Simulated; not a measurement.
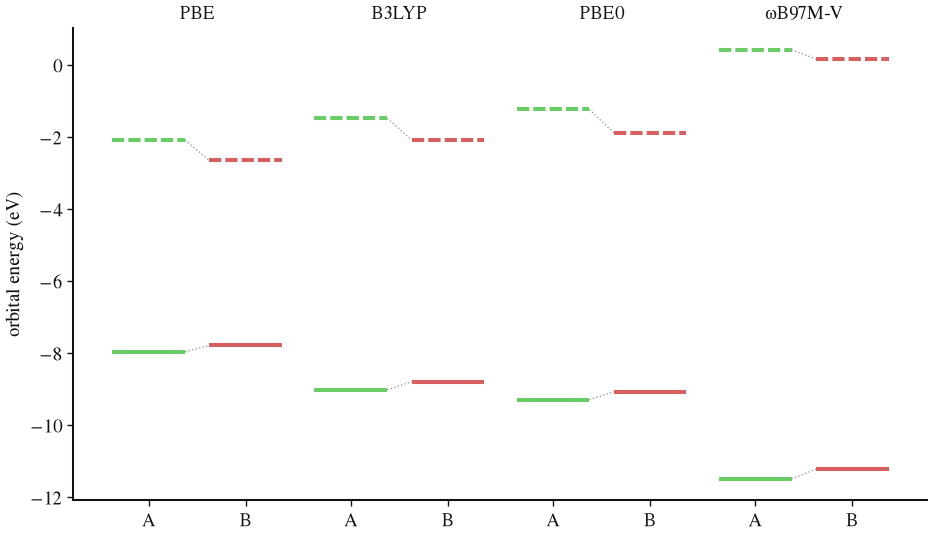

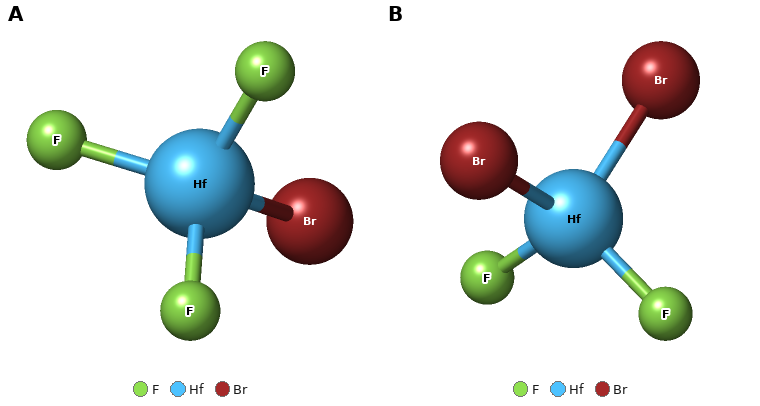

One change: A, HfBrF₃ (SMILES [F][Hf]([F])([F])[Br]), becomes B, HfBr₂F₂ (SMILES [F][Hf]([F])([Br])[Br]). F on Hf is replaced by Br. HOMO (solid) and LUMO (dashed) computed in def2-TZVPP at PBE0-D4/def2-TZVP geometries, both minima by their frequencies, gas phase. Empty levels above zero depend strongly on the basis.

What does the change do to HOMO and LUMO?

Answer. PBE: the HOMO rises by 0.18 eV, the LUMO falls by 0.56 eV, and the separation goes from 5.88 to 5.13 eV. B3LYP: the HOMO rises by 0.22 eV, the LUMO falls by 0.60 eV, and the separation goes from 7.54 to 6.72 eV. PBE0: the HOMO rises by 0.22 eV, the LUMO falls by 0.65 eV, and the separation goes from 8.06 to 7.19 eV. ωB97M-V: the HOMO rises by 0.27 eV, the LUMO falls by 0.25 eV, and the separation goes from 11.91 to 11.40 eV.

Do the functionals agree on the effect?

Answer. They agree on the direction for both levels; the HOMO shift lies between 0.18 and 0.27 eV and the LUMO shift between −0.65 and −0.25 eV, while the separations themselves differ by up to 6.3 eV between functionals.

Note: core potentials past krypton; spin-orbit coupling is left out, and with Hf it can shift these values.
